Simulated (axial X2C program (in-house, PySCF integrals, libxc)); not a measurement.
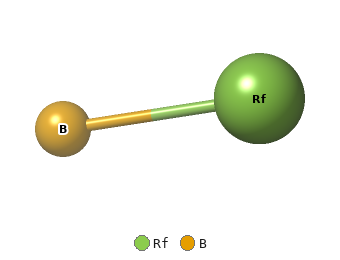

The molecule at the reference distance of 2.221 Å.

# RfB⁺: relativistic diatomic calculation

System: RfB⁺. The reference is closed-shell RfB⁺; the roots are vertical excitation energies. The distance is the PBE0 minimum at charge 1.
Method: EOM-EE-CCSD, two-component X2C with atomic mean-field Coulomb and Gaunt terms, Rf dyall-acv3z, B dyall-av3z (cores contracted) (axial X2C program (in-house, PySCF integrals, libxc)).

## Results in brief

```
                                                                                                          quantity                                                                 value
                                                                                                           outcome                                                             converged
                                                                                   HF energy of the reference RfB⁺                                                  −38652.17593 hartree
                                                                                  MP2 energy of the reference RfB⁺                                                  −38652.49888 hartree
CCSD energy of the reference RfB⁺ (with the MP2 share of the virtual spinors left out of the coupled-cluster step)                                                  −38652.53438 hartree
                                                                              CCSD(T) energy of the reference RfB⁺                                                  −38652.54766 hartree
                                          T1 diagnostic (spinor form; for a closed shell √2 times the usual value)                                                                 0.053
                                                                                                          hardware  1 thread of Arm Neoverse V1, 24 GiB of memory available, shared host
                                                                                                         wall time                                                                  72 s
                                                                                                       peak memory                                                              0.92 GiB
```

## The input
```
{"zs": [104, 5], "q": 1, "bas": ["dyall-acv3z", "dyall-av3z"], "r0": 2.42, "eom": "ee", "thr": -2.0, "nmax": 88}
```

The line is the task of a batch: nuclear charges, charge, bases, a first guess of the distance and further settings. This report covers the levels named above. The log is that of the reference distance 2.221 Å.

The run was one of a batch that the task file lists, launched with:
```bash
python <driver script> task.json out
```

## Output
```
two-component X2C + atomic mean field  HF
basis functions 289  fitting functions 1330  grid points 5080
iter        total energy     max residual
   1     -38652.115842684     2.68e+00
   2     -38652.169522770     1.67e-02
   3     -38652.172490918     1.31e-01
   4     -38652.174332659     8.25e-02
   5     -38652.175146204     2.71e-03
   6     -38652.175617873     3.30e-02
   7     -38652.175780169     2.09e-02
   8     -38652.175880006     1.10e-03
   9     -38652.175910254     5.30e-03
  10     -38652.175922602     3.12e-03
  11     -38652.175929088     2.23e-04
  12     -38652.175931405     1.03e-03
  13     -38652.175932355     6.62e-04
  14     -38652.175932540     1.26e-04
  15     -38652.175932567     3.52e-05
  16     -38652.175932570     2.96e-05
  17     -38652.175932571     4.35e-06
  18     -38652.175932571     4.30e-06
  19     -38652.175932571     2.75e-06
  20     -38652.175932571     4.08e-07
converged
one-electron -52391.94630822  Coulomb 14273.88675511  exact exchange -610.46228496  xc functional 0.00000000  nuclear repulsion 123.89560994  atomic mean-field constant -47.54970444
correlated 14  virtual 374  natural virtual 88  E(MP2) -0.322942698  MP2 remainder -0.076058942
iter   CCSD correlation   residual
   1     -0.261968072   1.88e-01
   2     -0.276147438   1.07e-01
   3     -0.280693998   5.71e-02
   4     -0.281469550   3.05e-02
   5     -0.282172908   1.67e-02
   6     -0.282292665   9.72e-03
   7     -0.282287062   5.76e-03
   8     -0.282372557   4.08e-03
   9     -0.282337204   3.04e-03
  10     -0.282366316   2.13e-03
  11     -0.282353620   1.35e-03
  12     -0.282375378   8.43e-04
  13     -0.282381981   4.71e-04
  14     -0.282387086   2.88e-04
  15     -0.282387986   1.72e-04
  16     -0.282388136   1.06e-04
  17     -0.282389170   5.76e-05
  18     -0.282389675   2.93e-05
  19     -0.282389937   1.53e-05
  20     -0.282390190   8.88e-06
  21     -0.282390182   5.23e-06
(T) -0.013280134613138367  T1 0.0533  D1 0.1290  max T2 0.132
EOM-EE-CCSD roots
2*Omega      energy/Eh   energy/eV  one-particle weight
    0       0.01278499      0.3479      0.940
    0       0.03155493      0.8587      0.902
    0       0.05378836      1.4637      0.870
    0       0.07161269      1.9487      0.842
    0       0.08347627      2.2715      0.945
    2       0.00534023      0.1453      0.937
    2       0.02439759      0.6639      0.921
    2       0.04212633      1.1463      0.930
    2       0.05580621      1.5186      0.890
    4       0.01575458      0.4287      0.911
    4       0.03935327      1.0709      0.906
    4       0.06298748      1.7140      0.925
    6       0.08022008      2.1829      0.948
```

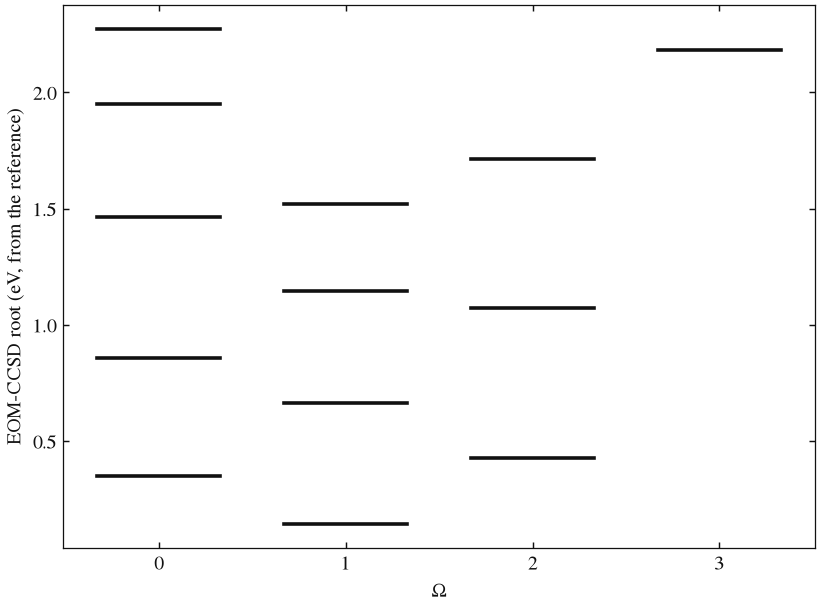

EOM-CCSD roots by Ω at 2.22 Å. The lowest has Ω = 1 and lies at 0.145 eV, with one-particle weight 0.94.
